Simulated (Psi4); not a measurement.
# Excited-state calculation, with input and output: AlNH$_{6}$

The run: excited-state calculation of AlNH$_{6}$, SMILES [NH3+][AlH3-]. Method and program: TDDFT (BP86)/pcseg-1, RKS (Psi4 1.11).

The geometry was optimised with BP86/pcseg-1.

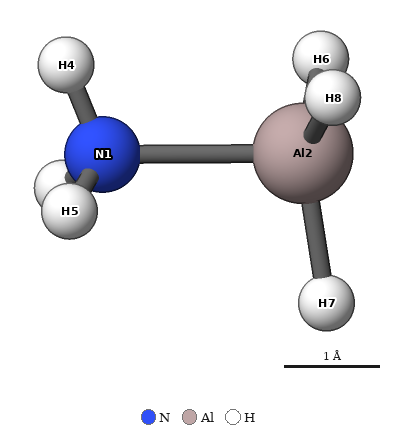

The input geometry (ball-and-stick view, seen at a tilt; atoms are numbered from 1 in the order of the input). Sticks mark near contacts.

**Input (job.inp)**
```python
memory 1600 mb

molecule molecule1 {
  0 1
  N     -0.55614262    -0.19065069    -1.84505489
  Al     0.63908459     0.17566327     1.94334332
  H      0.37538654     1.04793061    -3.02630757
  H     -2.46204858     0.16221787    -2.04553215
  H     -0.23691118    -1.98292553    -2.54006592
  H     -0.11505031     3.09625011     2.39727066
  H      3.59463703    -0.48148332     1.57261685
  H     -1.13696506    -1.95742745     3.20831276
  units au
}

set {
  basis   pcseg-1
  save_jk true
}

from psi4.driver.procrouting.response.scf_response import tdscf_excitations
e, wfn = energy('bp86', return_wfn=True)
states = tdscf_excitations(wfn, states=6, tda=False)
```

Hardware: 1 thread of INTEL XEON PLATINUM @ 2.30GHz (Emerald Rapids), 24 GiB of memory available, shared host.

Command:
```bash
psi4 -i job.inp -o job.out -n 1
```

**What the program printed**
```
Psi4 1.11 release

   => Loading Basis Set <=

    Name: PCSEG-1
    Role: ORBITAL
    Keyword: BASIS

         ---------------------------------------------------------
                                   SCF
                              RKS Reference
                        1 Threads,   1525 MiB Core
         ---------------------------------------------------------

  ==> Geometry <==

    Molecular point group: c1
    Full point group: C1

    Geometry (in Bohr), charge = 0, multiplicity = 1:

       Center              X                  Y                   Z               Mass
    ------------   -----------------  -----------------  -----------------  -----------------
         N           -0.757602579424    -0.232189359771    -2.401295249726    14.003074004430
         AL           0.437624630576     0.134124600229     1.387102960274    26.981538530000
         H            0.173926580576     1.006391940229    -3.582547929726     1.007825032230
         H           -2.663508539424     0.120679200229    -2.601772509726     1.007825032230
         H           -0.438371139424    -2.024464199771    -3.096306279726     1.007825032230
         H           -0.316510269424     3.054711440229     1.841030300274     1.007825032230
         H            3.393177070576    -0.523021989771     1.016376490274     1.007825032230
         H           -1.338425019424    -1.998966119771     2.652072400274     1.007825032230

  Running in c1 symmetry.

  Rotational constants: A =      1.61267  B =      0.28781  C =      0.28781 [cm^-1]
  Rotational constants: A =  48346.65499  B =   8628.47646  C =   8628.46950 [MHz]
  Nuclear repulsion =   60.979855050328226

  Charge       = 0
  Multiplicity = 1
  Electrons    = 26
  Nalpha       = 13
  Nbeta        = 13

  ==> Algorithm <==

  SCF Algorithm Type is DF.
  DIIS enabled.
  MOM disabled.
  Fractional occupation disabled.
  Guess Type is SAD.
  Energy threshold   = 1.00e-06
  Density threshold  = 1.00e-06
  Integral threshold = 1.00e-12

  ==> Primary Basis <==

  Basis Set: PCSEG-1
    Blend: PCSEG-1
    Number of shells: 32
    Number of basis functions: 62
    Number of Cartesian functions: 64
    Spherical Harmonics?: true
    Max angular momentum: 2

  ==> DFT Potential <==

   => LibXC <=

    Version 7.1.2

   => Composite Functional: BP86 <=

    BP86 GGA Exchange-Correlation Functional

    Deriv               =              1
    GGA                 =           TRUE
    Meta                =          FALSE

    Exchange Hybrid     =          FALSE
    MP2 Hybrid          =          FALSE

   => Exchange Functionals <=

    1.0000     XC_GGA_X_B88

   => Correlation Functionals <=

    1.0000     XC_GGA_C_P86

   => LibXC Density Thresholds  <==

    XC_GGA_C_P86:  1.00E-15
    XC_GGA_X_B88:  1.00E-15

   => Molecular Quadrature <=

    Radial Scheme          =       TREUTLER
    Pruning Scheme         =           NONE
    Nuclear Scheme         =       TREUTLER

    Blocking Scheme        =         OCTREE
    BS radius alpha        =              1
    Pruning alpha          =              1
    Radial Points          =             75
    Spherical Points       =            302
    Total Points           =         174571
    Total Blocks           =           1351
    Max Points             =            256
    Max Functions          =             62
    Weights Tolerance      =       1.00E-15

   => Loading Basis Set <=

    Name: (PCSEG-1 AUX)
    Role: JKFIT
    Keyword: DF_BASIS_SCF

  ==> Integral Setup <==

  DFHelper Memory: AOs need 0.010 GiB; user supplied 0.852 GiB.
  SCF_SUBTYPE=INCORE selected. In-core MEM_DF algorithm will be used.
  Using in-core AOs.

  ==> MemDFJK: Density-Fitted J/K Matrices <==

    J tasked:                   Yes
    K tasked:                    No
    wK tasked:                   No
    Memory [MiB]:               871
    Algorithm:                 Core
    Schwarz Cutoff:           1E-12
    Mask sparsity (%):       0.0520
    Fitting Condition:        1E-10

   => Auxiliary Basis Set <=

  Basis Set: (PCSEG-1 AUX)
    Blend: DEF2-UNIVERSAL-JKFIT
    Number of shells: 99
    Number of basis functions: 313
    Number of Cartesian functions: 368
    Spherical Harmonics?: true
    Max angular momentum: 4

  Cached 100.0% of DFT collocation blocks in 0.266 [GiB].

  Minimum eigenvalue in the overlap matrix is 1.4995161643E-02.
  Reciprocal condition number of the overlap matrix is 2.8442358149E-03.
    Using symmetric orthogonalization.

  ==> Pre-Iterations <==

  SCF Guess: Superposition of Atomic Densities via on-the-fly atomic UHF (no occupation information).

   -------------------------
    Irrep   Nso     Nmo
   -------------------------
     A         62      62
   -------------------------
    Total      62      62
   -------------------------

  ==> Iterations <==

                           Total Energy        Delta E     RMS |[F,P]|

   @DF-RKS iter SAD:  -300.22453717217434   -3.00225e+02   0.00000e+00
   @DF-RKS iter   1:  -300.49398364350736   -2.69446e-01   1.29994e-02 DIIS/ADIIS
   @DF-RKS iter   2:  -300.02835342754332    4.65630e-01   1.97594e-02 DIIS/ADIIS
   @DF-RKS iter   3:  -300.79560134941840   -7.67248e-01   1.20000e-03 DIIS/ADIIS
   @DF-RKS iter   4:  -300.80004018944175   -4.43884e-03   2.57510e-04 DIIS/ADIIS
   @DF-RKS iter   5:  -300.80030474681865   -2.64557e-04   4.98613e-05 DIIS
   @DF-RKS iter   6:  -300.80031222407757   -7.47726e-06   1.19898e-05 DIIS
   @DF-RKS iter   7:  -300.80031273707669   -5.12999e-07   2.90332e-07 DIIS
  Energy and wave function converged.

  ==> Post-Iterations <==

   Electrons on quadrature grid:
      Ntotal   =   26.0000340456 ; deviation = 3.405e-05

    Orbital Energies [Eh]
    ---------------------

    Doubly Occupied:

       1A    -55.363056     2A    -14.081078     3A     -3.892463
       4A     -2.500953     5A     -2.494713     6A     -2.494713
       7A     -0.867295     8A     -0.499130     9A     -0.499129
      10A     -0.398583    11A     -0.297160    12A     -0.229519
      13A     -0.229516

    Virtual:

      14A     -0.038169    15A      0.031038    16A      0.037218
      17A      0.037224    18A      0.074912    19A      0.074916
      20A      0.102213    21A      0.160123    22A      0.160124
      23A      0.162008    24A      0.191994    25A      0.359547
      26A      0.359553    27A      0.475130    28A      0.488139
      29A      0.488145    30A      0.555994    31A      0.570484
      32A      0.570485    33A      0.715854    34A      0.725506
      35A      0.725510    36A      0.788396    37A      0.871173
      38A      0.871173    39A      1.265278    40A      1.289173
      41A      1.289176    42A      1.754020    43A      1.780930
      44A      1.846123    45A      1.870829    46A      1.870842
      47A      1.949149    48A      1.949152    49A      1.974606
      50A      1.974608    51A      1.983793    52A      2.089203
      53A      2.089206    54A      2.214827    55A      2.397307
      56A      2.397308    57A      2.509731    58A      2.671659
      59A      2.671660    60A      2.905336    61A      3.165942
      62A      3.165944

    Final Occupation by Irrep:
              A
    DOCC [    13 ]
    NA   [    13 ]
    NB   [    13 ]

  @DF-RKS Final Energy:  -300.80031273707669

   => Energetics <=

    Nuclear Repulsion Energy =             60.9798550503282257
    One-Electron Energy =                -536.0684223034729712
    Two-Electron Energy =                 202.0464189582923495
    DFT Exchange-Correlation Energy =     -27.7581644422243237
    Empirical Dispersion Energy =           0.0000000000000000
    VV10 Nonlocal Energy =                  0.0000000000000000
    Total Energy =                       -300.8003127370766947

Computation Completed

Properties will be evaluated at   0.000000,   0.000000,   0.000000 [a0]

Properties computed using the SCF density matrix

 Multipole Moments:

 ------------------------------------------------------------------------------------
     Multipole            Electronic (a.u.)      Nuclear  (a.u.)        Total (a.u.)
 ------------------------------------------------------------------------------------

 L = 1.  Multiply by 2.5417464519 to convert [e a0] to [Debye]
 Dipole X            :          0.1428817           -0.8038092           -0.6609275
 Dipole Y            :          0.0438098           -0.2463754           -0.2025656
 Dipole Z            :          0.4530728           -2.5478758           -2.0948030
 Magnitude           :                                                    2.2059142

 ------------------------------------------------------------------------------------

	total time  =          2 seconds =       0.03 minutes

******************************************************************************************
**********                               WARNING                                **********
**********       The names of excited state variables changed between 1.5       **********
**********     and 1.6. For a quick solution, remove the symmetry specifier     **********
**********   from the variable name. For full details, see 'Notes on Psivars'   **********
**********                        in the documentation.                         **********
******************************************************************************************

         ---------------------------------------------------------
                         TDSCF excitation energies
         ---------------------------------------------------------

  ==> Options <==

     Residual threshold  : 1.0000e-04
     Initial guess       : denominators
     Reference           : RHF
     Solver type         : RPA (Hamiltonian)

  ==> Requested Excitations <==

      6 singlet states with A symmetry

  ==> Seeking the lowest 6 singlet states with A symmetry

                        Generalized Hamiltonian Solver

  ==> Options <==

    Max number of iterations        = 60
    Eigenvector tolerance           = 1.0000e-04
    Max number of expansion vectors = 1200

  => Iterations <=
                              Max[D[value]]     Max[|R|]   # vectors
  HamiltonianSolver iter   1:   2.67751e-01  5.70075e-02     24
  HamiltonianSolver iter   2:   9.44603e-04  3.14672e-02     30
  HamiltonianSolver iter   3:   2.47770e-04  9.02437e-03     42
  HamiltonianSolver iter   4:   1.58731e-05  3.64798e-03     54
  HamiltonianSolver iter   5:   1.69240e-06  1.05217e-03     66
  HamiltonianSolver iter   6:   1.00652e-07  3.21689e-04     72
  HamiltonianSolver iter   7:   7.19971e-09  1.11439e-04     74
  HamiltonianSolver iter   8:   5.10820e-10  8.10013e-05     76      Converged

******************************************************************************************
**********                               WARNING                                **********
**********  Length-gauge rotatory strengths are **NOT** gauge-origin invariant  **********
******************************************************************************************

                                    Excitation Energy         Total Energy        Oscillator Strength             Rotatory Strength
     #   Sym: GS->ES (Trans)        au              eV              au          au (length)    au (velocity)    au (length)    au (velocity)
    ---- -------------------- --------------- --------------- --------------- --------------- --------------- --------------- ---------------
     1        A->A (1 A)       0.19235         5.23413        -300.60796       0.0010          0.0021         -0.0000          0.0000
     2        A->A (1 A)       0.19235         5.23417        -300.60796       0.0010          0.0021         -0.0000          0.0000
     3        A->A (1 A)       0.26407         7.18576        -300.53624       0.0001          0.0001         -0.0000          0.0000
     4        A->A (1 A)       0.26408         7.18586        -300.53624       0.0001          0.0001          0.0000         -0.0000
     5        A->A (1 A)       0.26631         7.24674        -300.53400       0.0000          0.0000         -0.0010         -0.0010
     6        A->A (1 A)       0.26654         7.25294        -300.53377       0.0868          0.0834          0.0011          0.0011

Contributing excitations and de-excitations
Only contributions with abs(coeff) > 1.00e-01 will be printed:

Excited State    1 (1 A):   0.19235 au   236.88 nm f = 0.0010
  Sums of squares: Xssq =  1.000151e+00; Yssq =  1.507189e-04; Xssq - Yssq =  1.000000e+00
     12a  ->  14a     0.674063 (45.436%)
     13a  ->  14a    -0.738109 (54.481%)

Excited State    2 (1 A):   0.19235 au   236.87 nm f = 0.0010
  Sums of squares: Xssq =  1.000151e+00; Yssq =  1.507360e-04; Xssq - Yssq =  1.000000e+00
     12a  ->  14a     0.738109 (54.481%)
     13a  ->  14a     0.674063 (45.436%)

Excited State    3 (1 A):   0.26407 au   172.54 nm f = 0.0001
  Sums of squares: Xssq =  1.000275e+00; Yssq =  2.747274e-04; Xssq - Yssq =  1.000000e+00
     12a  ->  15a    -0.156469 ( 2.448%)
     12a  ->  16a     0.319056 (10.180%)
     12a  ->  17a     0.250244 ( 6.262%)
     13a  ->  15a     0.801277 (64.204%)
     13a  ->  16a    -0.250840 ( 6.292%)
     13a  ->  17a     0.318093 (10.118%)

Excited State    4 (1 A):   0.26408 au   172.54 nm f = 0.0001
  Sums of squares: Xssq =  1.000275e+00; Yssq =  2.746577e-04; Xssq - Yssq =  1.000000e+00
     12a  ->  15a     0.801238 (64.198%)
     12a  ->  16a     0.250691 ( 6.285%)
     12a  ->  17a    -0.318214 (10.126%)
     13a  ->  15a     0.156472 ( 2.448%)
     13a  ->  16a     0.319008 (10.177%)
     13a  ->  17a     0.250421 ( 6.271%)

Excited State    5 (1 A):   0.26631 au   171.09 nm f = 0.0000
  Sums of squares: Xssq =  1.000034e+00; Yssq =  3.428722e-05; Xssq - Yssq =  1.000000e+00
     12a  ->  16a    -0.676167 (45.720%)
     12a  ->  17a     0.206295 ( 4.256%)
     13a  ->  16a     0.205888 ( 4.239%)
     13a  ->  17a     0.676477 (45.762%)

Excited State    6 (1 A):   0.26654 au   170.94 nm f = 0.0868
  Sums of squares: Xssq =  1.000438e+00; Yssq =  4.383308e-04; Xssq - Yssq =  1.000000e+00
     11a  ->  14a     0.627680 (39.398%)
     12a  ->  16a    -0.160112 ( 2.564%)
     12a  ->  17a    -0.522496 (27.300%)
     13a  ->  16a    -0.522304 (27.280%)
     13a  ->  17a     0.160184 ( 2.566%)

******************************************************************************************
**********                               WARNING                                **********
**********       The names of excited state variables changed between 1.5       **********
**********     and 1.6. For a quick solution, remove the symmetry specifier     **********
**********   from the variable name. For full details, see 'Notes on Psivars'   **********
**********                        in the documentation.                         **********
******************************************************************************************

    Psi4 run time: 0:00:11.39
```

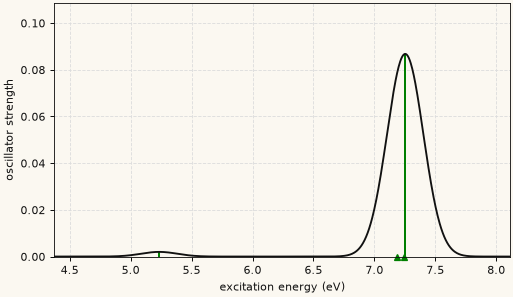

Computed excitations as sticks (degenerate states added up, dark ones marked on the axis), with a Gaussian envelope of 0.35 eV full width at half maximum, scaled to the tallest. Of the 6 states the lowest lies at 5.23 eV (f = 0.001); the strongest line is at 7.25 eV, or 171 nm (f = 0.087).

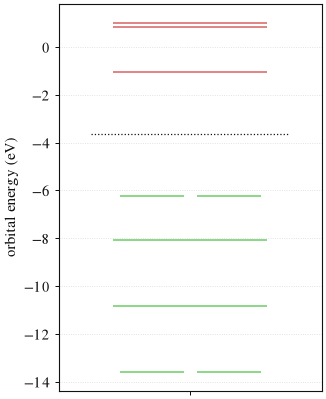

Orbital energies near the frontier; the dotted line parts filled from empty levels, and levels within 0.02 eV of each other stand side by side. Highest filled −6.25 eV, lowest empty −1.04 eV, 5.21 eV apart.

**Summary**

```tsv
quantity	value
outcome	converged
total energy	−300.800313 hartree
basis functions	62
HOMO	−6.25 eV
LUMO	−1.04 eV
dipole moment	5.61 D
lowest excitation	5.23 eV
wall time	12 s
peak memory	0.5 GiB
```
